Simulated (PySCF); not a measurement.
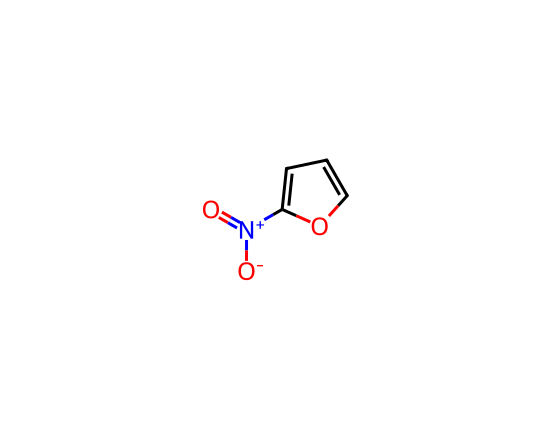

A structural formula.

Question: Give its SMILES.

Answer: O=[N+]([O-])c1ccco1

Question: What is the molecular formula?

Answer: C4H3NO3.

Question: An optimisation with PBE0-D3(BJ)/def2-SVP gave a structure of which point group?

Answer: Cs. Other conformers may differ.

More results for the same structure follow; atom numbers are the same in all pictures, views and colours differ. The geometry was computed by an optimisation with PBE0-D3(BJ)/def2-SVP. No frequency run is at hand to confirm it as a minimum.

## Shape

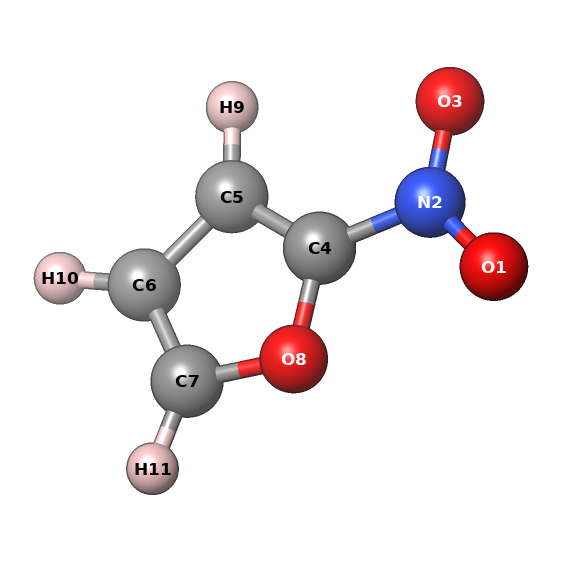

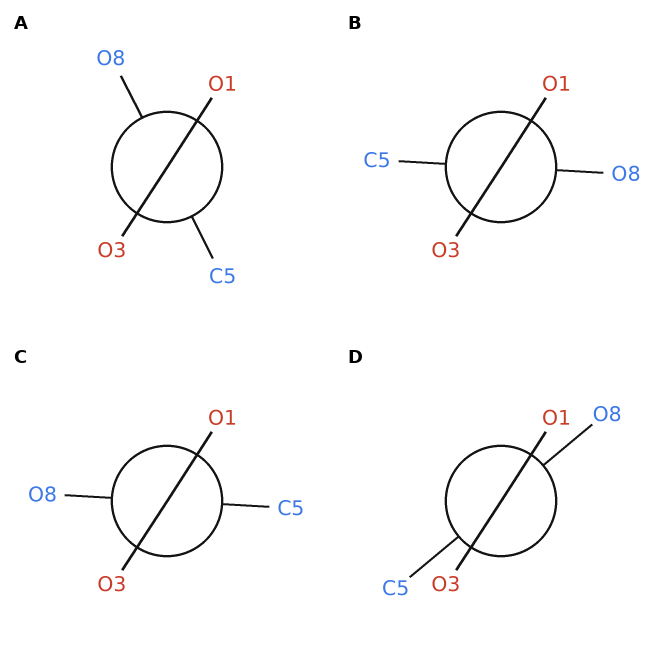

Depth is shown by fading: the farther an atom, the more it takes the colour of the background. Bonds that would overlap in a projection are set slightly apart. No frequency run is at hand to confirm it as a minimum.

Question: Which Newman projection shows the view along N2–C4, with N2 in front?

Answer: D. The torsion angle O1–N2–C4–O8 is 0°, synperiplanar (eclipsed).

## Dipole moment

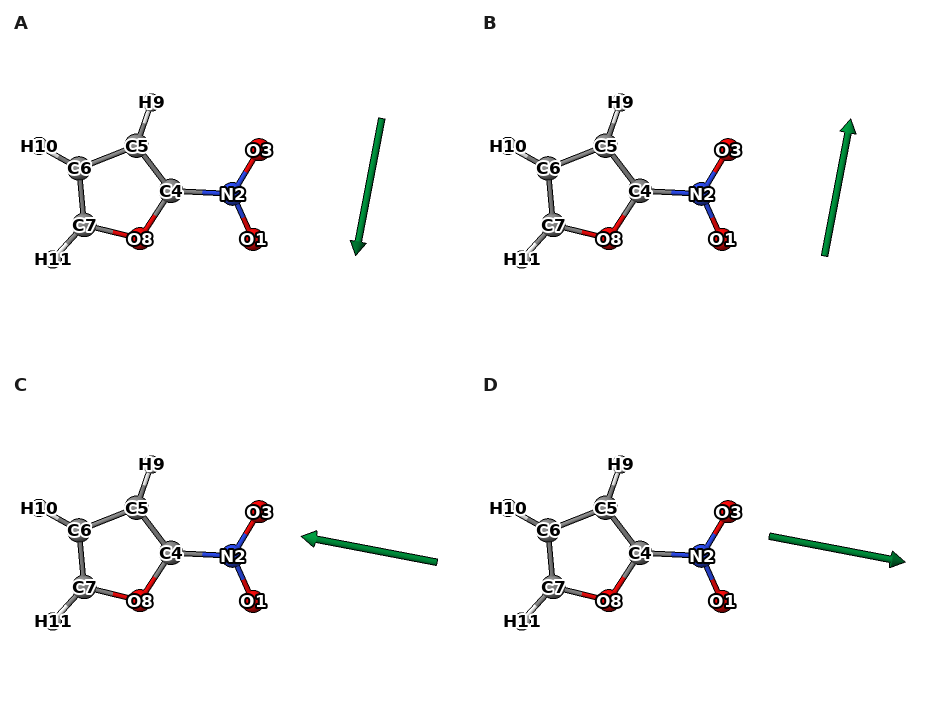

The same molecule four times, each with an arrow. No frequency run is at hand to confirm it as a minimum. Properties computed with PBE0/pcSseg-0, gas phase (PySCF 2.14.0).

Question: Which arrow points along the dipole moment, from the negative to the positive end?

Answer: C. The dipole moment is 5.34 D; it points from the side of O1 to the side of H10 (the outermost atoms at the two ends).

## Charges

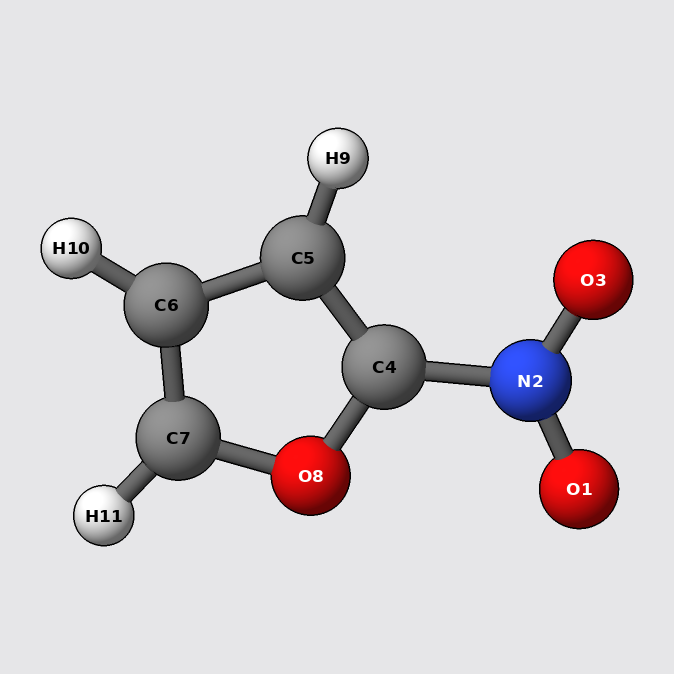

The questions are on Hirshfeld charges. No frequency run is at hand to confirm it as a minimum. Method: PBE0/pcSseg-0, gas phase (PySCF 2.14.0).

Question: Which atom carries the highest charge (most positive or least negative)?

Answer: N2 (0.25 e).

Question: And the lowest?

Answer: O3 (−0.21 e).

List the Hirshfeld charges.

```json
{"atom": "O1", "value (e)": "−0.20"}
{"atom": "N2", "value (e)": "0.25"}
{"atom": "O3", "value (e)": "−0.21"}
{"atom": "C4", "value (e)": "0.06"}
{"atom": "C5", "value (e)": "−0.06"}
{"atom": "C6", "value (e)": "−0.07"}
{"atom": "C7", "value (e)": "0.04"}
{"atom": "O8", "value (e)": "−0.04"}
{"atom": "H9", "value (e)": "0.07"}
{"atom": "H10", "value (e)": "0.07"}
{"atom": "H11", "value (e)": "0.08"}
```

## NMR shielding

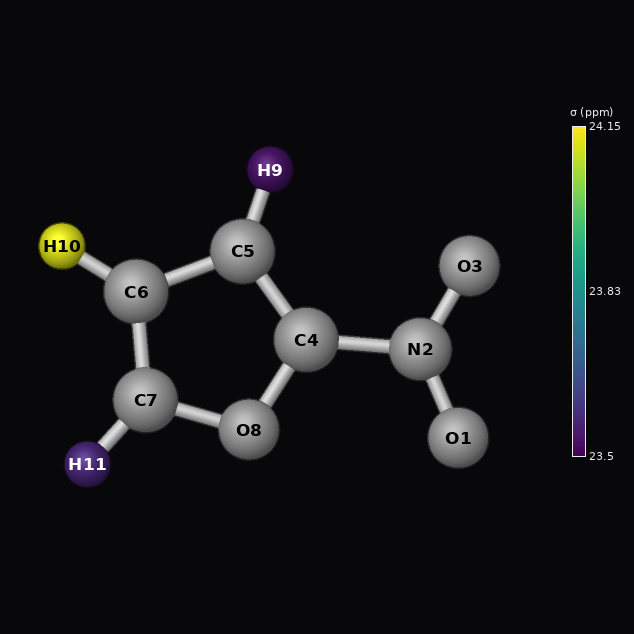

Atoms are coloured by their isotropic NMR shieldings (H only, the others grey). No frequency run is at hand to confirm it as a minimum. Properties computed with GIAO LDA/pcSseg-1 NMR shielding, non-relativistic, gas phase (PySCF 2.14.0).

Give the isotropic NMR shieldings of the H atoms atom by atom.

| atom | σ (ppm) |
| --- | --- |
| H9 | 23.53 |
| H10 | 24.12 |
| H11 | 23.57 |

Wall-clock times with 11 atoms in the input: PBE0/pcSseg-0 NMR shielding, 4.9 s on one thread of Intel Xeon 6975P-C; LDA/pcSseg-1 NMR shielding, 18 s on one thread of Intel Xeon Platinum 8488C; PBE0-D3(BJ)/def2-SVP geometry optimisation, 53 s on one thread of Intel Xeon Platinum 8488C. Each time covers all that its run computed. The hosts were shared with other jobs.
